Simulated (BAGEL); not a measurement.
# Si2NH7 (SMILES [SiH3]N[SiH3]) at 3 levels

We compute a comparison of 3 runs (HF/STO-3G, HF/3-21G, B3LYP/6-31G*) of Si2NH7. 

Program for the calculation: BAGEL 1.2.2.

2 further runs of the same task are left out: 1 that didn't finish, 1 set aside as unsound or not needed.

## (1) Starting point

The species is Si2NH7 (10 atoms), meant as a singlet with charge 0. SMILES: `[SiH3]N[SiH3]`. The Si3–H9 distance was set to 3.275 Å, away from the relaxed value. At this shape a bond of the SMILES string is far longer than usual.

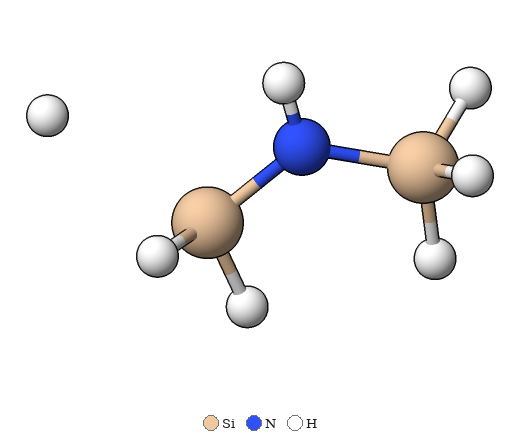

The structure, seen from a chosen angle (silicon light orange, nitrogen blue, hydrogen white).

## (2) A single-point energy at HF/STO-3G (density fitting with cc-pvqz-jkfit) (run 1)

job.json

```json
{ "bagel" : [

{
  "title" : "molecule",
  "basis" : "sto-3g",
  "df_basis" : "cc-pvqz-jkfit",
  "angstrom" : true,
  "geometry" : [
    { "atom" : "Si", "xyz" : [   -0.924489,    1.127710,   -2.623546 ] },
    { "atom" : "N", "xyz" : [    0.238301,    0.869730,   -1.374886 ] },
    { "atom" : "Si", "xyz" : [    1.114141,   -0.565940,   -0.988166 ] },
    { "atom" : "H", "xyz" : [   -1.255299,   -0.197940,   -3.201796 ] },
    { "atom" : "H", "xyz" : [   -0.413969,    2.014680,   -3.706146 ] },
    { "atom" : "H", "xyz" : [   -2.155969,    1.762880,   -2.079996 ] },
    { "atom" : "H", "xyz" : [    0.480301,    1.686610,   -0.830616 ] },
    { "atom" : "H", "xyz" : [    0.521401,   -1.672970,   -1.778296 ] },
    { "atom" : "H", "xyz" : [    0.897240,   -1.243020,    2.208320 ] },
    { "atom" : "H", "xyz" : [    2.563141,   -0.457860,   -1.316876 ] }
  ]
},
{
  "title" : "hf"
},
{
  "title" : "print",
  "file" : "orbitals.molden",
  "orbitals" : true
}

]}
```

Launch:

```sh
$ BAGEL_NUM_THREADS=1 BAGEL job.json > job.out
```

The log of the run:

```text
* using 1 threads per process

  ===============================================================
  ===============================================================

  *** Geometry ***

  { "atom" : "Si", "xyz" : [     -1.747031,      2.131063,     -4.957783 ] },
  { "atom" : "N", "xyz" : [      0.450324,      1.643552,     -2.598158 ] },
  { "atom" : "Si", "xyz" : [      2.105421,     -1.069472,     -1.867363 ] },
  { "atom" : "H", "xyz" : [     -2.372171,     -0.374052,     -6.050518 ] },
  { "atom" : "H", "xyz" : [     -0.782288,      3.807193,     -7.003601 ] },
  { "atom" : "H", "xyz" : [     -4.074191,      3.331360,     -3.930623 ] },
  { "atom" : "H", "xyz" : [      0.907637,      3.187231,     -1.569637 ] },
  { "atom" : "H", "xyz" : [      0.985305,     -3.161455,     -3.360492 ] },
  { "atom" : "H", "xyz" : [      1.695538,     -2.348967,      4.173120 ] },
  { "atom" : "H", "xyz" : [      4.843635,     -0.865230,     -2.488535 ] },

  Number of auxiliary basis functions:      759

  Since a DF basis is specified, we compute 2- and 3-index integrals:
    o Being stored without compression. Storage requirement is 0.005 GB

  Number of basis functions:       30
  Number of electrons      :       42

    * METHOD: MOLECULE                             0.42

  *** RHF ***

  === Nuclear Repulsion ===
   152.8862750982

      * DIIS with orbital gradients will be used.

  === RHF iteration (sto-3g) ===
      0       -628.54669505          0.01165296           0.03
      1       -628.44036251          0.01656477           0.03
      2       -628.70829087          0.00341619           0.03
      3       -628.71355762          0.00099158           0.03
      4       -628.71397443          0.00050191           0.03
      5       -628.71406974          0.00024895           0.03
      6       -628.71409888          0.00008077           0.03
      7       -628.71410222          0.00000273           0.04
      8       -628.71410223          0.00000049           0.04
      9       -628.71410223          0.00000008           0.04
     10       -628.71410223          0.00000002           0.04
     11       -628.71410223          0.00000000           0.04
    * SCF iteration converged.

    * Permanent dipole moment:
           (   -0.026583,    -0.531766,     1.050654) a.u.

    * METHOD: HF                                   0.46

    * METHOD: PRINT                                0.00

  ===============================================================
```

Run time: 1.2 s. Hardware: 1 thread of Intel Xeon 6975P-C (Granite Rapids), shared host; peak memory 0.078 GiB.

## (3) A single-point energy at HF/3-21G (density fitting with cc-pvqz-jkfit) (run 2)

input.json

```json
{ "bagel" : [

{
  "title" : "molecule",
  "basis" : "3-21g",
  "df_basis" : "cc-pvqz-jkfit",
  "angstrom" : true,
  "geometry" : [
    { "atom" : "Si", "xyz" : [   -0.924489,    1.127710,   -2.623546 ] },
    { "atom" : "N", "xyz" : [    0.238301,    0.869730,   -1.374886 ] },
    { "atom" : "Si", "xyz" : [    1.114141,   -0.565940,   -0.988166 ] },
    { "atom" : "H", "xyz" : [   -1.255299,   -0.197940,   -3.201796 ] },
    { "atom" : "H", "xyz" : [   -0.413969,    2.014680,   -3.706146 ] },
    { "atom" : "H", "xyz" : [   -2.155969,    1.762880,   -2.079996 ] },
    { "atom" : "H", "xyz" : [    0.480301,    1.686610,   -0.830616 ] },
    { "atom" : "H", "xyz" : [    0.521401,   -1.672970,   -1.778296 ] },
    { "atom" : "H", "xyz" : [    0.897240,   -1.243020,    2.208320 ] },
    { "atom" : "H", "xyz" : [    2.563141,   -0.457860,   -1.316876 ] }
  ]
},
{ "title" : "hf" },
{ "title" : "print", "file" : "orbitals.molden", "orbitals" : true }

]}
```

Launch:

```sh
$ BAGEL_NUM_THREADS=1 BAGEL input.json > input.out
```

The log of the run:

```text
* using 1 threads per process

  ===============================================================
  ===============================================================

  *** Geometry ***

  { "atom" : "Si", "xyz" : [     -1.747031,      2.131063,     -4.957783 ] },
  { "atom" : "N", "xyz" : [      0.450324,      1.643552,     -2.598158 ] },
  { "atom" : "Si", "xyz" : [      2.105421,     -1.069472,     -1.867363 ] },
  { "atom" : "H", "xyz" : [     -2.372171,     -0.374052,     -6.050518 ] },
  { "atom" : "H", "xyz" : [     -0.782288,      3.807193,     -7.003601 ] },
  { "atom" : "H", "xyz" : [     -4.074191,      3.331360,     -3.930623 ] },
  { "atom" : "H", "xyz" : [      0.907637,      3.187231,     -1.569637 ] },
  { "atom" : "H", "xyz" : [      0.985305,     -3.161455,     -3.360492 ] },
  { "atom" : "H", "xyz" : [      1.695538,     -2.348967,      4.173120 ] },
  { "atom" : "H", "xyz" : [      4.843635,     -0.865230,     -2.488535 ] },

  Number of auxiliary basis functions:      759

  Since a DF basis is specified, we compute 2- and 3-index integrals:
    o Being stored without compression. Storage requirement is 0.015 GB

  Number of basis functions:       49
  Number of electrons      :       42

    * METHOD: MOLECULE                             0.74

  *** RHF ***

  === Nuclear Repulsion ===
   152.8862750982

      * DIIS with orbital gradients will be used.

  === RHF iteration (3-21g) ===
      0       -632.70889780          0.02171732           0.05
      1       -632.80793301          0.01161836           0.06
      2       -632.83526554          0.00140716           0.06
      3       -632.83587968          0.00036634           0.06
      4       -632.83593836          0.00008075           0.06
      5       -632.83594205          0.00001733           0.06
      6       -632.83594227          0.00000478           0.06
      7       -632.83594229          0.00000137           0.06
      8       -632.83594229          0.00000041           0.05
      9       -632.83594229          0.00000014           0.05
     10       -632.83594229          0.00000005           0.05
     11       -632.83594229          0.00000001           0.05
    * SCF iteration converged.

    * Permanent dipole moment:
           (   -0.044950,    -0.689471,     1.128403) a.u.

    * METHOD: HF                                   0.83

    * METHOD: PRINT                                0.00

  ===============================================================
```

Wall time 2 s (1 thread of Intel Xeon 6975P-C (Granite Rapids), shared host); peak memory 0.1 GiB.

## (4) The energy at B3LYP/6-31G(d) (density fitting with cc-pvqz-jkfit, spherical functions) (run 3)

job.json

```json
{ "bagel": [

{
  "title": "molecule",
  "basis": "6-31gs.json",
  "df_basis": "cc-pvqz-jkfit",
  "angstrom": "true",
  "geometry": [
    { "atom": "Si", "xyz": [   -0.924489,    1.127710,   -2.623546 ] },
    { "atom": "N", "xyz": [    0.238301,    0.869730,   -1.374886 ] },
    { "atom": "Si", "xyz": [    1.114141,   -0.565940,   -0.988166 ] },
    { "atom": "H", "xyz": [   -1.255299,   -0.197940,   -3.201796 ] },
    { "atom": "H", "xyz": [   -0.413969,    2.014680,   -3.706146 ] },
    { "atom": "H", "xyz": [   -2.155969,    1.762880,   -2.079996 ] },
    { "atom": "H", "xyz": [    0.480301,    1.686610,   -0.830616 ] },
    { "atom": "H", "xyz": [    0.521401,   -1.672970,   -1.778296 ] },
    { "atom": "H", "xyz": [    0.897240,   -1.243020,    2.208320 ] },
    { "atom": "H", "xyz": [    2.563141,   -0.457860,   -1.316876 ] }
  ]
},
{ "title": "ks", "xc_func": "b3lyp" },
{ "title": "print", "file": "orbitals.molden", "orbitals": "true" }

]}
```

The basis set 6-31G* is read from a file made from the Basis Set Exchange's data (not shown).

Launch:

```sh
$ BAGEL_NUM_THREADS=1 BAGEL job.json > job.out
```

The log of the run:

```text
* using 1 threads per process

  ===============================================================
  ===============================================================

  *** Geometry ***

  { "atom" : "Si", "xyz" : [     -1.747031,      2.131063,     -4.957783 ] },
  { "atom" : "N", "xyz" : [      0.450324,      1.643552,     -2.598158 ] },
  { "atom" : "Si", "xyz" : [      2.105421,     -1.069472,     -1.867363 ] },
  { "atom" : "H", "xyz" : [     -2.372171,     -0.374052,     -6.050518 ] },
  { "atom" : "H", "xyz" : [     -0.782288,      3.807193,     -7.003601 ] },
  { "atom" : "H", "xyz" : [     -4.074191,      3.331360,     -3.930623 ] },
  { "atom" : "H", "xyz" : [      0.907637,      3.187231,     -1.569637 ] },
  { "atom" : "H", "xyz" : [      0.985305,     -3.161455,     -3.360492 ] },
  { "atom" : "H", "xyz" : [      1.695538,     -2.348967,      4.173120 ] },
  { "atom" : "H", "xyz" : [      4.843635,     -0.865230,     -2.488535 ] },

  Number of auxiliary basis functions:      759

  Since a DF basis is specified, we compute 2- and 3-index integrals:
    o Being stored without compression. Storage requirement is 0.025 GB

  Number of basis functions:       64
  Number of electrons      :       42

    * METHOD: MOLECULE                             0.46

  *** Kohn-Sham DFT ***

    * Removing 15799 points whose weight is below 1.00e-10
    * Grid points: 133261

  === Nuclear Repulsion ===
   152.8862750982

       - DIIS with orbital gradients will be used.

  === KS iteration (b3lyp / 6-31gs.json) ===
      0       -611.34628729          0.16417833           0.59
      1       -618.40778424          0.07938315           0.41
      2       -600.97776620          0.21491188           0.33
      3       -615.32398460          0.18954377           0.33
      4       -616.04302192          0.19243538           0.35
      5       -616.03485741          0.19238812           0.34
[... 25 lines of this table left out ...]
     31       -637.81602147          0.00000004           0.33
     32       -637.81602147          0.00000001           0.32
    * SCF iteration converged.

    * Permanent dipole moment:
           (   -0.016614,    -0.728119,     1.066248) a.u.

    * METHOD: KS                                  12.42

    * METHOD: PRINT                                0.00

  ===============================================================
```

It took 14 s on 1 thread of Intel Xeon 6975P-C (Granite Rapids), shared host; peak memory 0.43 GiB.

## (5) The series

```csv
run,level,energy (Eh),dipole moment (D),HOMO energy (eV),LUMO energy (eV),wall time
1,HF/STO-3G (density fitting with cc-pvqz-jkfit),-628.714102,2.99,-3.41,2.75,1.2 s
2,HF/3-21G (density fitting with cc-pvqz-jkfit),-632.835942,3.36,-7.35,-0.26,2 s
3,"B3LYP/6-31G* (density fitting with cc-pvqz-jkfit, spherical functions)",-637.816021,3.28,-5.71,-3.24,14 s
```

## (6) What came out

| quantity | value |
| --- | --- |
| run 3: total energy | -637.81602 Eh |
| run 3: dipole moment | 3.28 D |
| run 3: HOMO energy | -5.71 eV |
| run 3: LUMO energy | -3.24 eV |
| run 3: HOMO–LUMO gap | 2.48 eV |

**Reading.** The dipole moment (its size) runs from 2.99 D (HF/STO-3G) to 3.36 D (HF/3-21G). The HOMO–LUMO gap runs from 2.48 eV (B3LYP/6-31G*) to 7.10 eV (HF/3-21G). The two ends differ in method and basis. In run 1 the basis is minimal, so the values are rough. In runs 1, 2, 3 a closed-shell determinant meets a far-stretched bond, which it describes badly. All runs together took 17 s, the longest 14 s.
